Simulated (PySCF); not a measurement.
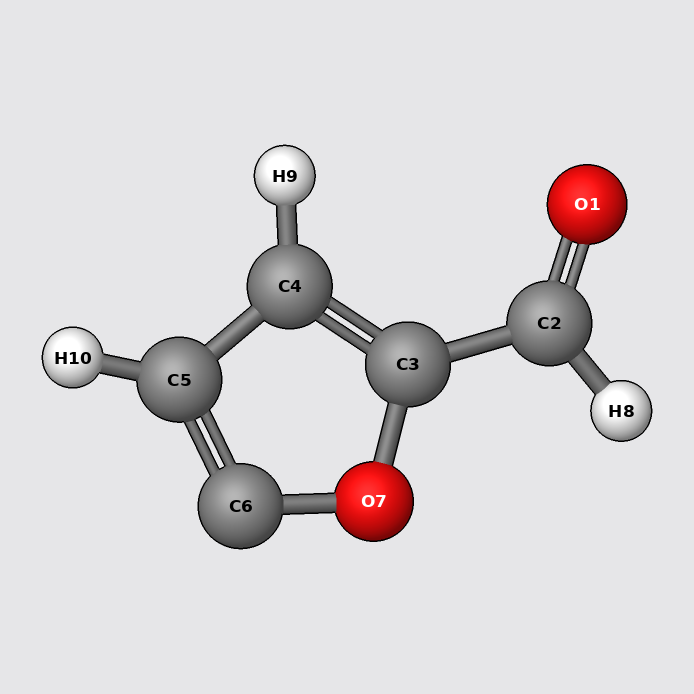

The questions are on Mulliken spin populations. State: neutral, doublet. Computed geometry: GFN2-xTB optimisation. No frequency run is at hand to confirm it as a minimum. Level of theory: UKS B3LYP, pcH-1 on C H O, non-relativistic (PySCF 2.14.0).

Give the Mulliken spin populations atom by atom.

| atom | value (e) |
| --- | --- |
| O1 | −0.01 |
| C2 | 0.01 |
| C3 | 0.00 |
| C4 | 0.06 |
| C5 | −0.05 |
| C6 | 0.99 |
| O7 | 0.00 |
| H8 | 0.00 |
| H9 | 0.00 |
| H10 | 0.00 |

Mulliken values depend strongly on the basis set.

The PySCF run behind this (10 atoms in its input) took 57 s (wall time) on one thread of Intel Xeon Platinum 8259CL, with a peak memory of 0.81 GiB. The host was shared with other jobs.
